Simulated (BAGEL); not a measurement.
**CH5FSi (SMILES C[SiH2]F): HF/6-31G(d) (density fitting with qzvpp-jkfit, spherical functions)**

Aim: the vertical electron affinity of CH5FSi at HF/6-31G* (density fitting with qzvpp-jkfit, spherical functions), from 2 runs. 

The calculation is run with BAGEL 1.2.2.

### Step 1. Starting point

CH5FSi has 8 atoms, charge 0, and is taken as a singlet. As SMILES, `C[SiH2]F`. Geometry: relaxed at PBE0-D4/def2-TZVP.

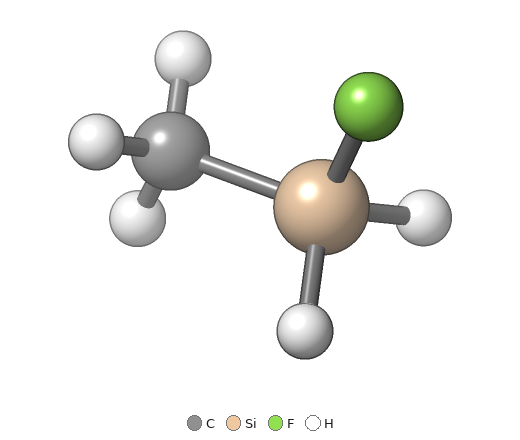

Viewed from a chosen angle; carbon grey, silicon light orange, fluorine green, hydrogen white.

### Step 2. The energy at HF/6-31G(d) (density fitting with qzvpp-jkfit, spherical functions)

job.json reads:

```json
{ "bagel": [

{
  "title": "molecule",
  "basis": "6-31gs.json",
  "df_basis": "qzvpp-jkfit",
  "angstrom": "true",
  "geometry": [
    { "atom": "C", "xyz": [   -0.521400,    0.700300,   -0.437000 ] },
    { "atom": "Si", "xyz": [    0.448400,   -0.642000,    0.395200 ] },
    { "atom": "F", "xyz": [    1.946500,   -0.649600,   -0.178800 ] },
    { "atom": "H", "xyz": [   -0.562400,    0.542500,   -1.517100 ] },
    { "atom": "H", "xyz": [   -1.546700,    0.713200,   -0.056500 ] },
    { "atom": "H", "xyz": [   -0.077200,    1.680300,   -0.248400 ] },
    { "atom": "H", "xyz": [    0.538700,   -0.420800,    1.860700 ] },
    { "atom": "H", "xyz": [   -0.133700,   -1.981200,    0.126000 ] }
  ]
},
{
  "title": "hf"
},
{
  "title": "print",
  "file": "orbitals.molden",
  "orbitals": "true"
}

]}
```

The basis set 6-31G* is read from a file made from the Basis Set Exchange's data (not shown).

Launch:

```sh
$ BAGEL_NUM_THREADS=1 BAGEL job.json > job.out
```

The program printed:

```text
* using 1 threads per process

  ===============================================================
  ===============================================================

  *** Geometry ***

  { "atom" : "C", "xyz" : [     -0.985303,      1.323375,     -0.825810 ] },
  { "atom" : "Si", "xyz" : [      0.847353,     -1.213204,      0.746820 ] },
  { "atom" : "F", "xyz" : [      3.678352,     -1.227566,     -0.337883 ] },
  { "atom" : "H", "xyz" : [     -1.062782,      1.025176,     -2.866904 ] },
  { "atom" : "H", "xyz" : [     -2.922839,      1.347753,     -0.106770 ] },
  { "atom" : "H", "xyz" : [     -0.145887,      3.175307,     -0.469408 ] },
  { "atom" : "H", "xyz" : [      1.017995,     -0.795197,      3.516213 ] },
  { "atom" : "H", "xyz" : [     -0.252656,     -3.743925,      0.238105 ] },

  Number of auxiliary basis functions:      370

  Since a DF basis is specified, we compute 2- and 3-index integrals:
    o Being stored without compression. Storage requirement is 0.009 GB

  Number of basis functions:       56
  Number of electrons      :       34

    * METHOD: MOLECULE                             0.11

  *** RHF ***

  === Nuclear Repulsion ===
   115.9591154190

      * DIIS with orbital gradients will be used.

  === RHF iteration (6-31gs.json) ===
      0       -429.04957508          0.02354827           0.02
      1       -429.15474365          0.01333688           0.02
      2       -429.19602930          0.00180571           0.02
      3       -429.19702833          0.00049045           0.02
      4       -429.19710113          0.00006893           0.02
      5       -429.19710336          0.00001211           0.02
      6       -429.19710343          0.00000241           0.02
      7       -429.19710344          0.00000057           0.02
      8       -429.19710344          0.00000012           0.02
      9       -429.19710344          0.00000005           0.02
     10       -429.19710344          0.00000001           0.02
     11       -429.19710344          0.00000000           0.02
    * SCF iteration converged.

    * Permanent dipole moment:
           (    0.687165,    -0.224102,    -0.065017) a.u.

    * METHOD: HF                                   0.35

    * METHOD: PRINT                                0.01

  ===============================================================
```

Wall time 0.62 s (1 thread of Arm Neoverse V2, shared host).

### Step 3. The doublet anion at the same level

hf.json reads:

```json
{ "bagel": [

{
  "title": "molecule",
  "basis": "6-31gs.json",
  "df_basis": "qzvpp-jkfit",
  "angstrom": "true",
  "geometry": [
    { "atom": "C", "xyz": [   -0.521400,    0.700300,   -0.437000 ] },
    { "atom": "Si", "xyz": [    0.448400,   -0.642000,    0.395200 ] },
    { "atom": "F", "xyz": [    1.946500,   -0.649600,   -0.178800 ] },
    { "atom": "H", "xyz": [   -0.562400,    0.542500,   -1.517100 ] },
    { "atom": "H", "xyz": [   -1.546700,    0.713200,   -0.056500 ] },
    { "atom": "H", "xyz": [   -0.077200,    1.680300,   -0.248400 ] },
    { "atom": "H", "xyz": [    0.538700,   -0.420800,    1.860700 ] },
    { "atom": "H", "xyz": [   -0.133700,   -1.981200,    0.126000 ] }
  ]
},
{
  "title": "uhf",
  "charge": -1,
  "nopen": 1
},
{
  "title": "print",
  "file": "orbitals.molden",
  "orbitals": "true"
}

]}
```

The basis set 6-31G* is read from a file made from the Basis Set Exchange's data (not shown).

Launch:

```sh
$ BAGEL_NUM_THREADS=1 BAGEL hf.json > hf.out
```

The program printed:

```text
* using 1 threads per process

  ===============================================================
  ===============================================================

  *** Geometry ***

  { "atom" : "C", "xyz" : [     -0.985303,      1.323375,     -0.825810 ] },
  { "atom" : "Si", "xyz" : [      0.847353,     -1.213204,      0.746820 ] },
  { "atom" : "F", "xyz" : [      3.678352,     -1.227566,     -0.337883 ] },
  { "atom" : "H", "xyz" : [     -1.062782,      1.025176,     -2.866904 ] },
  { "atom" : "H", "xyz" : [     -2.922839,      1.347753,     -0.106770 ] },
  { "atom" : "H", "xyz" : [     -0.145887,      3.175307,     -0.469408 ] },
  { "atom" : "H", "xyz" : [      1.017995,     -0.795197,      3.516213 ] },
  { "atom" : "H", "xyz" : [     -0.252656,     -3.743925,      0.238105 ] },

  Number of auxiliary basis functions:      370

  Since a DF basis is specified, we compute 2- and 3-index integrals:
    o Being stored without compression. Storage requirement is 0.009 GB

  Number of basis functions:       56
  Number of electrons      :       34

    * METHOD: MOLECULE                             0.10

  *** Open-shell HF ***

  === Nuclear Repulsion ===
   115.9591154190

      * DIIS with orbital gradients will be used.

  === UHF iteration (6-31gs.json) ===
      0       -428.87465552          0.04818371           0.05
      1       -428.99650875          0.02908587           0.04
      2       -429.03300062          0.01739661           0.04
      3       -429.05328093          0.00131030           0.04
      4       -429.05404848          0.00061827           0.05
      5       -429.05436884          0.00035740           0.05
      6       -429.05469852          0.00014196           0.05
      7       -429.05477614          0.00009729           0.04
      8       -429.05482389          0.00006287           0.05
      9       -429.05484639          0.00003517           0.05
     10       -429.05485133          0.00001114           0.05
     11       -429.05485147          0.00000641           0.05
     12       -429.05485153          0.00000226           0.04
     13       -429.05485155          0.00000104           0.04
     14       -429.05485155          0.00000058           0.04
     15       -429.05485155          0.00000028           0.05
     16       -429.05485155          0.00000018           0.05
     17       -429.05485155          0.00000013           0.05
     18       -429.05485155          0.00000009           0.04
     19       -429.05485155          0.00000006           0.04
     20       -429.05485155          0.00000003           0.05
     21       -429.05485155          0.00000002           0.05
     22       -429.05485155          0.00000001           0.05
    * SCF iteration converged.

    * S^2 (UHF) is 0.7557

    * Permanent dipole moment:
           (    0.067397,    -0.919787,     0.801934) a.u.

    * METHOD: UHF                                  1.13

    * METHOD: PRINT                                0.01

  ===============================================================
```

Run time: 1.4 s. Hardware: 1 thread of Arm Neoverse V2, shared host.

### Step 4. What came out

Level: HF/6-31G* (density fitting with qzvpp-jkfit, spherical functions).

| quantity | value |
| --- | --- |
| singlet CH5FSi: total energy | -429.19710 Eh |
| singlet CH5FSi: dipole moment | 1.84 D |
| singlet CH5FSi: HOMO energy | -12.58 eV |
| singlet CH5FSi: LUMO energy | 4.22 eV |
| singlet CH5FSi: HOMO–LUMO gap | 16.80 eV |
| doublet anion: total energy | -429.05485 Eh |
| doublet anion: ⟨S²⟩ | 0.756 |
| vertical electron affinity (to the doublet anion) | -3.871 eV |

The anion lies 3.87 eV (89 kcal/mol) above the neutral: the electron isn't bound at this level, and such a value depends on the basis. Without diffuse functions anions come out too high. Hartree–Fock misses the correlation that binds many anions.
